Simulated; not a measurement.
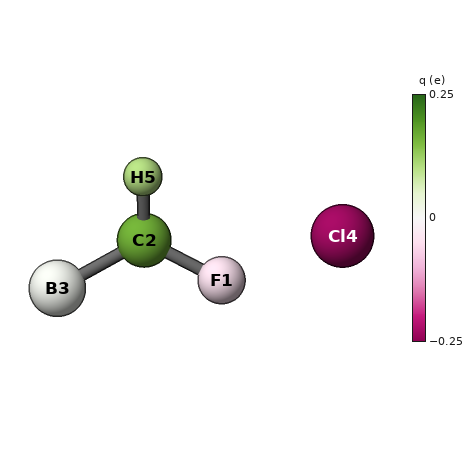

Atoms are coloured by their Mulliken charges. The geometry was computed by an optimisation with PBE-D4/def2-SVP. No frequency run is at hand to confirm it as a minimum. Method: RKS PBE-D4/def2-SVP.

List the Mulliken charges.

```json
{"atom": "F1", "value (e)": "−0.04"}
{"atom": "C2", "value (e)": "0.16"}
{"atom": "B3", "value (e)": "0.01"}
{"atom": "Cl4", "value (e)": "−0.23"}
{"atom": "H5", "value (e)": "0.10"}
```

Mulliken values depend strongly on the basis set and can even reverse the polarity of a bond.

Timing: the run behind this (5 atoms in its input) took 18 s of wall time on 2 threads of Arm Neoverse V1. The host was shared with other jobs. The program was a development build.
